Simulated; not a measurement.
# Layer-resolved density of states of Sr/Pt(110)

The density of states of Sr/Pt(110), projected onto the atoms of each layer (PBE, 4 × 6 k-points in the plane). Symbols along the top name the layers, the dashed line is the Fermi level. The brightest or darkest 1 % of values share one colour.

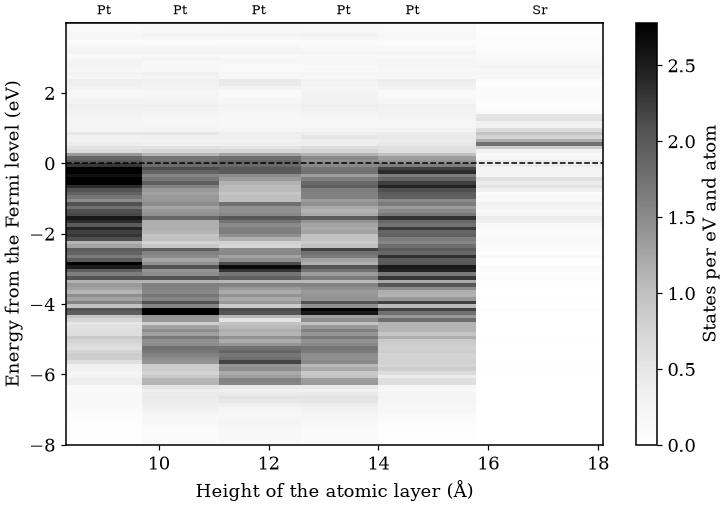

Within 1 eV of the Fermi level the Pt layer at 9.0 Å has the most states, 1.68 per eV and atom, and the Sr layer at 16.9 Å (one atom a cell, where full layers have four) the fewest, 0.54. There is one Sr atom to 43.5 Å² of surface. Sr sits on the upper face alone. The lower face is bare. Spin–orbit coupling is left out.

Values given without a source come from calculations.

The run (relaxation of atoms and DOS, PBE, SrPt20, 21 atoms, k-mesh 4×6×1, cutoff 420 eV) took 14 min on 4 threads of Arm Neoverse V2, shared host.
